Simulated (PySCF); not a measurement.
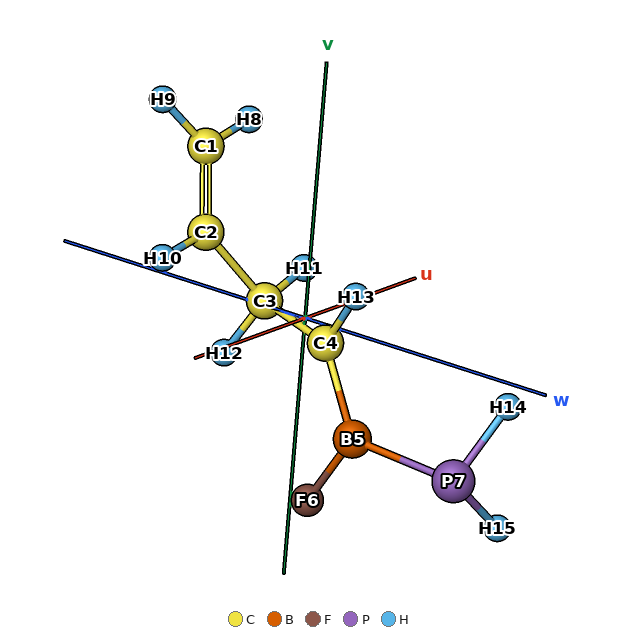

The lines u, v and w are the principal axes of the g tensor. The species is neutral and a spin doublet. The computed structure is the end point of a GFN2-xTB optimisation. No frequency run is at hand to confirm it as a minimum. Method: UKS B3LYP, pcH-1 on B C F H P, non-relativistic, mean-field spin-orbit, GIAO (PySCF 2.14.0).

### Along which axis does g lie farthest from the free-electron value?

Along v: the shift is 2155 ppm.

Give the principal values and shifts.

```csv
axis,g,shift (ppm)
u,2.00187,−451
v,2.00447,2155
w,2.00317,846
```

The geometry is semi-empirical. Around B, P such bond lengths and angles can be off by a tenth of an ångström or more and by several degrees, and values that hang on the shape move with them.

Cost: the PySCF run behind this (15 atoms in its input) took 2.1 min (wall time) on one thread of Arm Neoverse N1, with a peak memory of 0.96 GiB. The host was shared, so the time is rough.
